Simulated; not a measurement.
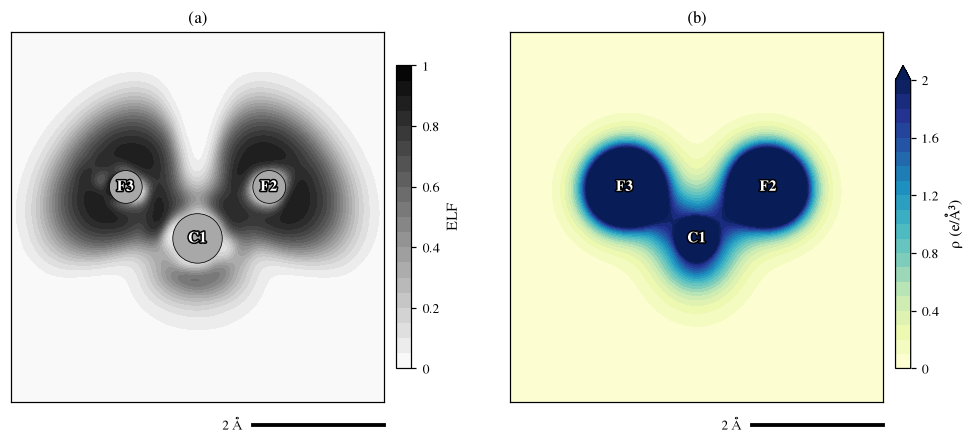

Figure 1: CHF3 (SMILES FC(F)F). (a) ELF; (b) electron density on the plane of atoms F2, C1 and F3. Grey discs cover the atomic cores in the ELF map.

Geometry: PBE-D3(BJ)/def2-SVP.

Method: isolated molecule in a Gaussian basis; Kohn-Sham density functional theory, functional PBE0.

```xyz
5

C    -0.8985   -0.5660    2.0167
F    -1.7112    0.0861    1.1668
F     0.3657   -0.4595    1.5712
F    -0.9802    0.0185    3.2249
H    -1.1937   -1.6380    2.0863
```

**What does the map show?**

- Atoms in the plane: C and F.
- C–F (1.34 Å): ρ is about 2.4 e/Å³ halfway, with its minimum of 1.9 e/Å³ about 0.5 Å from C; the ELF peaks at about 0.85 between the atoms: a polar covalent bond.
- The ELF also peaks beside F2 and F3, away from the bonds: lone-pair regions.

Timing: the run behind this (5 atoms in its input) took 3.6 s of wall time on one thread of Arm Neoverse V2. The host was shared with other jobs. The program was a development build.
